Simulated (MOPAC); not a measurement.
# Energy and gradient calculation, with input and output: CH₆GaNO

CH₆GaNO, SMILES C[O][GaH][NH2], computed with PM7-, closed shell, in an applied electric field, COSMO solvent benzene (MOPAC 23.2.5).

The geometry comes from this level: GFN2-xTB.

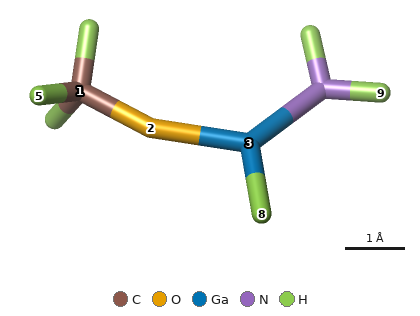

The structure as given in the input (stick view, seen at a tilt; atoms are numbered from 1 in the order of the input). Sticks mark near contacts. Bond lengths as drawn: C–H 1.09 Å, C–O 1.41 Å, Ga–H 1.51 Å, Ga–N 1.83 Å, Ga–O 1.71 Å and H–N 1.01 Å.

Key numbers

- outcome: converged
- total energy: −27.385616 hartree
- dispersion energy: 0.000000 hartree
- heat of formation: −44.09 kcal/mol
- basis functions: 22
- HOMO: −9.48 eV
- LUMO: 1.47 eV
- dipole moment: 1.48 D
- hardware: 1 thread of Intel Xeon (Granite Rapids), 64 GiB of memory available, shared host
- peak memory: 0.11 GiB

Notes

MOPAC's energies along a path are heats of formation.

Input file (input.mop)
```
EPS=2.27 CHARGE=0 1SCF DISP GRADIENTS FIELD=(0,0,0.1) PM7- AUX(PRECISION=9) THREADS=1
CH6GaNO, PM7-
C[O][GaH][NH2]
C
O 1 r2
Ga 2 r3 1 a3
N 3 r4 2 a4 1 d4
H 1 r5 2 a5 3 d5
H 1 r6 5 a6 2 d6
H 1 r7 6 a7 5 d7
H 3 r8 2 a8 1 d8
H 4 r9 3 a9 8 d9
H 4 r10 9 a10 3 d10

r2 1.411023
r3 1.714570
a3 157.256330
r4 1.826431
a4 125.760890
d4 -5.866520
r5 1.093459
a5 108.721610
d5 -145.164810
r6 1.093099
a6 108.818430
d6 -121.758150
r7 1.093177
a7 108.728440
d7 118.606530
r8 1.512225
a8 106.021750
d8 178.450990
r9 1.010703
a9 123.575910
d9 -16.230940
r10 1.014637
a10 109.210060
d10 151.616250
```

Run as:
```bash
mopac input.mop
```

Log
```
MOPAC v23.2.5
PM7- CALCULATION RESULTS

 *  PM7        - The PM7 Hamiltonian to be used
 *  FIELD      - AN EXTERNAL ELECTRIC FIELD IS TO BE USED
 *
 *
 *
 *                 CHARGE ON SYSTEM = 0
 *
 *
 *
 *  EPS=2.27   - USE COSMO IMPLICIT SOLVATION MODEL
 *  1SCF       - DO 1 SCF AND THEN STOP
 *  THREADS=1  - MULTI-THREADING NOT USED
 *  AUX        - OUTPUT AUXILIARY INFORMATION
 *  GRADIENTS  - ALL GRADIENTS TO BE PRINTED
 *  DISP       - PRINT DISPERSION AND HYDROGEN BOND ENERGIES
EPS=2.27 CHARGE=0 1SCF DISP GRADIENTS FIELD=(0,0,0.1) PM7- AUX(PRECISION=9) THREADS=1 SYMMETRY
 CH6GaNO, PM7-
 C[O][GaH][NH2]
  ATOM    CHEMICAL      BOND LENGTH      BOND ANGLE     TWIST ANGLE
 NUMBER    SYMBOL       (ANGSTROMS)      (DEGREES)       (DEGREES)
   (I)                     NA:I           NB:NA:I       NC:NB:NA:I       NA    NB    NC
     1       C          0.00000000       0.0000000       0.0000000        0     0     0
     2       O          1.41102300  *    0.0000000       0.0000000        1     0     0
     3      Ga          1.71457000  *  157.2563300  *    0.0000000        2     1     0
     4       N          1.82643100  *  125.7608900  *   -5.8665200  *     3     2     1
     5       H          1.09345900  *  108.7216100  * -145.1648100  *     1     2     3
     6       H          1.09309900  *  108.8184300  * -121.7581500  *     1     5     2
     7       H          1.09317700  *  108.7284400  *  118.6065300  *     1     6     5
     8       H          1.51222500  *  106.0217500  *  178.4509900  *     3     2     1
     9       H          1.01070300  *  123.5759100  *  -16.2309400  *     4     3     8
    10       H          1.01463700  *  109.2100600  *  151.6162500  *     4     9     3

          CARTESIAN COORDINATES

    NO.       ATOM           X           Y           Z

     1         C          0.0000      0.0000      0.0000
     2         O          1.4110      0.0000      0.0000
     3        Ga          2.9923      0.6629      0.0000
     4         N          3.4067      2.4352     -0.1515
     5         H         -0.3510     -0.8500      0.5916
     6         H         -0.4026      0.9201      0.4315
     7         H         -0.3724     -0.1002     -1.0229
     8         H          3.9389     -0.5157      0.0393
     9         H          4.3317      2.8088      0.0108
    10         H          2.7167      3.1482      0.0608

           Empirical Formula: C H6 N O Ga  =    10 atoms

      MOLECULAR POINT GROUP   :   C1

      RHF CALCULATION, NO. OF DOUBLY OCCUPIED LEVELS = 12

          THE ELECTRIC FIELD IS   0.00000   0.00000   0.10000 VOLTS/ANGSTROM

 -------------------------------------------------------------------------------
 EPS=2.27 CHARGE=0 1SCF DISP GRADIENTS FIELD=(0,0,0.1) PM7- AUX(PRECISION=9) THREADS=1 SYMMETRY
 CH6GaNO, PM7-
 C[O][GaH][NH2]

     1SCF WAS SPECIFIED, SO BFGS WAS NOT USED
     SCF FIELD WAS ACHIEVED

                              PM7- CALCULATION

          FINAL HEAT OF FORMATION =        -44.09166 KCAL/MOL =    -184.47951 KJ/MOL

          TOTAL ENERGY            =     -17184.73360 KCAL/MOL = ELECTRONIC ENERGY + CORE-CORE REPULSION + SOLVATION ENERGY
          ENERGY OF ATOMS         =      17140.64194 KCAL/MOL
                              SUM =        -44.09166 KCAL/MOL
          DISPERSION ENERGY       =          0.00000 KCAL/MOL
                              SUM =        -44.09166 KCAL/MOL = FINAL HEAT OF FORMATION

          VAN DER WAALS AREA      =        116.83 SQUARE ANGSTROMS

          TOTAL ENERGY            =       -745.20058 EV
          ELECTRONIC ENERGY       =      -1445.00747 EV
          CORE-CORE REPULSION     =        699.80689 EV

          DIELECTRIC ENERGY       =         -0.16554 EV
          COSMO AREA              =        116.83 SQUARE ANGSTROMS
          COSMO VOLUME            =         96.92 CUBIC ANGSTROMS

          GRADIENT NORM           =         73.32407          =       23.18711 PER ATOM
          IONIZATION POTENTIAL    =          9.475662 EV
          HOMO LUMO ENERGIES (EV) =         -9.476  1.470
          NO. OF FILLED LEVELS    =         12
          MOLECULAR WEIGHT        =        117.7995         POINT GROUP:  C1

          MOLECULAR DIMENSIONS (Angstroms)

            Atom       Atom       Distance
            H     9    H     5     5.97088
            H     8    H     6     3.80721
            H     5    H     7     1.58521

          SCF CALCULATIONS        =          2

          WALL-CLOCK TIME         =      0.008 SECONDS
          COMPUTATION TIME        =      0.006 SECONDS

          LARGEST ATOMIC GRADIENTS

          Atom     Label                     Cartesian Gradients           Cartesian Coordinates       |Gradient|
                                           X          Y          Z        X          Y          Z

             2       O                  52.621      0.000      0.000    1.41102    0.00000    0.00000     52.621
             3      Ga                 -39.791     13.923      0.000    2.99227    0.66287    0.00000     42.157
             4       N                  -5.247     18.927     -2.742    3.40667    2.43521   -0.15149     19.831
            10       H                  12.436     -0.832     -2.216    2.71667    3.14816    0.06083     12.659
             9       H                  11.492      4.673      2.038    4.33166    2.80882    0.01077     12.572
             7       H                  -2.058     -4.513     -6.874   -0.37236   -0.10021   -1.02291      8.477
             8       H                   3.839     -1.771      2.126    3.93892   -0.51575    0.03929      4.732
             6       H                  -1.526     -4.074      1.186   -0.40259    0.92010    0.43150      4.509
             5       H                  -1.359      1.511      0.023   -0.35097   -0.85002    0.59156      2.033

       FINAL  POINT  AND  DERIVATIVES

   PARAMETER     ATOM    TYPE            VALUE        GRADIENT
      1          2  O    BOND            1.411023     52.620678  KCAL/ANGSTROM
      2          3 Ga    BOND            1.714570    -39.791139  KCAL/ANGSTROM
      3          3 Ga    ANGLE         157.256330     13.922916  KCAL/RADIAN
      4          4  N    BOND            1.826431     -5.246670  KCAL/ANGSTROM
      5          4  N    ANGLE         125.760890     18.926952  KCAL/RADIAN
      6          4  N    DIHEDRAL       -5.866520     -2.741902  KCAL/RADIAN
      7          5  H    BOND            1.093459     -1.359381  KCAL/ANGSTROM
      8          5  H    ANGLE         108.721610      1.511294  KCAL/RADIAN
      9          5  H    DIHEDRAL     -145.164810      0.023349  KCAL/RADIAN
     10          6  H    BOND            1.093099     -1.526088  KCAL/ANGSTROM
     11          6  H    ANGLE         108.818430     -4.073518  KCAL/RADIAN
     12          6  H    DIHEDRAL     -121.758150      1.186211  KCAL/RADIAN
     13          7  H    BOND            1.093177     -2.057899  KCAL/ANGSTROM
     14          7  H    ANGLE         108.728440     -4.513275  KCAL/RADIAN
     15          7  H    DIHEDRAL      118.606530     -6.874007  KCAL/RADIAN
     16          8  H    BOND            1.512225      3.839408  KCAL/ANGSTROM
     17          8  H    ANGLE         106.021750     -1.770565  KCAL/RADIAN
     18          8  H    DIHEDRAL      178.450990      2.126100  KCAL/RADIAN
     19          9  H    BOND            1.010703     11.491999  KCAL/ANGSTROM
     20          9  H    ANGLE         123.575910      4.673363  KCAL/RADIAN
     21          9  H    DIHEDRAL      -16.230940      2.037783  KCAL/RADIAN
     22         10  H    BOND            1.014637     12.435916  KCAL/ANGSTROM
     23         10  H    ANGLE         109.210060     -0.831639  KCAL/RADIAN
     24         10  H    DIHEDRAL      151.616250     -2.215662  KCAL/RADIAN

  ATOM    CHEMICAL      BOND LENGTH      BOND ANGLE     TWIST ANGLE
 NUMBER    SYMBOL       (ANGSTROMS)      (DEGREES)       (DEGREES)
   (I)                     NA:I           NB:NA:I       NC:NB:NA:I       NA    NB    NC
     1       C          0.00000000       0.0000000       0.0000000        0     0     0
     2       O          1.41102300  *    0.0000000       0.0000000        1     0     0
     3      Ga          1.71457000  *  157.2563300  *    0.0000000        2     1     0
     4       N          1.82643100  *  125.7608900  *   -5.8665200  *     3     2     1
     5       H          1.09345900  *  108.7216100  * -145.1648100  *     1     2     3
     6       H          1.09309900  *  108.8184300  * -121.7581500  *     1     5     2
     7       H          1.09317700  *  108.7284400  *  118.6065300  *     1     6     5
     8       H          1.51222500  *  106.0217500  *  178.4509900  *     3     2     1
     9       H          1.01070300  *  123.5759100  *  -16.2309400  *     4     3     8
    10       H          1.01463700  *  109.2100600  *  151.6162500  *     4     9     3

                             CARTESIAN COORDINATES

   1    C        0.000000000     0.000000000     0.000000000
   2    O        1.411023000     0.000000000     0.000000000
   3   Ga        2.992274363     0.662868322     0.000000000
   4    N        3.406667673     2.435205919    -0.151485397
   5    H       -0.350967779    -0.850021672     0.591555035
   6    H       -0.402593168     0.920104073     0.431500475
   7    H       -0.372360611    -0.100209163    -1.022908428
   8    H        3.938923505    -0.515747856     0.039290669
   9    H        4.331656892     2.808821434     0.010770403
  10    H        2.716666817     3.148163647     0.060831203

           Empirical Formula: C H6 N O Ga  =    10 atoms

      MOLECULAR POINT GROUP   :   C1

                  EIGENVALUES
 -34.63624 -27.31443 -23.88422 -18.67054 -15.94217 -14.98430 -14.75540 -14.74773
 -12.44819 -10.80305 -10.61839  -9.47566   1.46953   1.85926   2.94980   3.88285
   5.43559   5.92577   5.98462   6.48682   6.63942   7.33804

              NET ATOMIC CHARGES AND DIPOLE CONTRIBUTIONS

  ATOM NO.   TYPE          CHARGE      No. of ELECS.   s-Pop       p-Pop
    1          C          -0.015982        4.0160     1.06565     2.95033
    2          O          -0.822250        6.8223     1.73187     5.09038
    3         Ga           0.731151        2.2688     1.10569     1.16316
    4          N          -0.891646        5.8916     1.59792     4.29373
    5          H           0.112178        0.8878     0.88782
    6          H           0.100609        0.8994     0.89939
    7          H           0.116891        0.8831     0.88311
    8          H           0.110044        0.8900     0.88996
    9          H           0.288272        0.7117     0.71173
   10          H           0.270734        0.7293     0.72927
 DIPOLE           X         Y         Z       TOTAL
 POINT-CHG.     1.366    -0.461     0.717     1.609
 HYBRID        -0.808     1.363     0.309     1.615
 SUM            0.558     0.902     1.026     1.476

          ATOMIC ORBITAL ELECTRON POPULATIONS

     Atom    s        px        py        pz
    1  C   1.06565   0.71387   1.11286   1.12360
    2  O   1.73187   1.30699   1.87126   1.91214
    3 Ga   1.10569   0.42557   0.55520   0.18239
    4  N   1.59792   1.21188   1.25374   1.82811
    5  H   0.88782
    6  H   0.89939
    7  H   0.88311
    8  H   0.88996
    9  H   0.71173
   10  H   0.72927

 *                    *
 * JOB ENDED NORMALLY *
 *                    *

 TOTAL JOB TIME:             0.01 SECONDS

 == MOPAC DONE ==
```

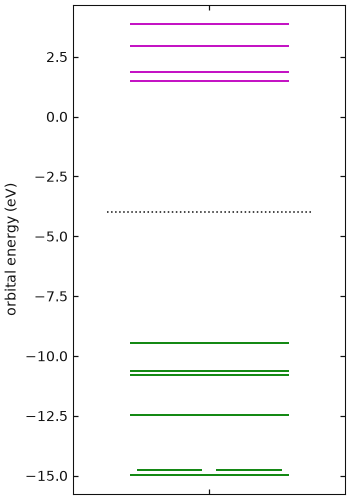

Orbital energies near the frontier; the dotted line parts filled from empty levels, and levels within 0.02 eV of each other stand side by side. Highest filled −9.48 eV, lowest empty 1.47 eV, 10.95 eV apart.
